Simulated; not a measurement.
# Relaxation around La on the Ga site in GaN

La on the Ga site in GaN, a crystal with space group F4̄3m: charge state −1, in a supercell of 54 atoms whose total spin moment was set to 1 μB. The atoms were relaxed with r²SCAN.

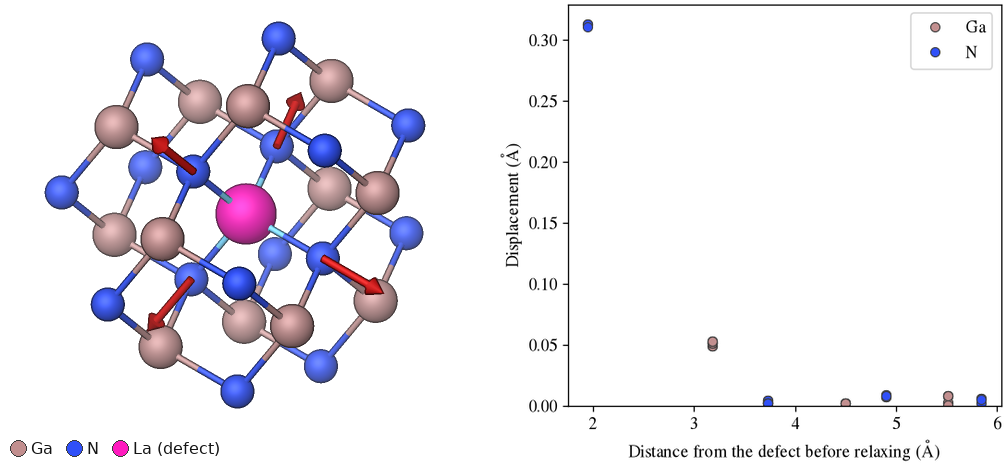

Left: the surroundings of the defect before relaxing, with arrows 5 times as long as the displacements. Right: how far each other atom moves.

The nearest neighbours of the La atom are four N. Their distance from it grows from 1.95 to 2.26 Å on average. The largest displacement of another atom is 0.31 Å; beyond 4.8 Å, half the shortest distance between a defect and its periodic image, no atom moves by more than 0.01 Å.

The run (relaxation of atoms, r2SCAN, spin-polarised, LaGa26N27, 54 atoms, charge -1, k-mesh 2×2×2, cutoff 500 eV) took 6.5 min on 4 threads of AMD EPYC 9R14 (Zen 4), shared host.
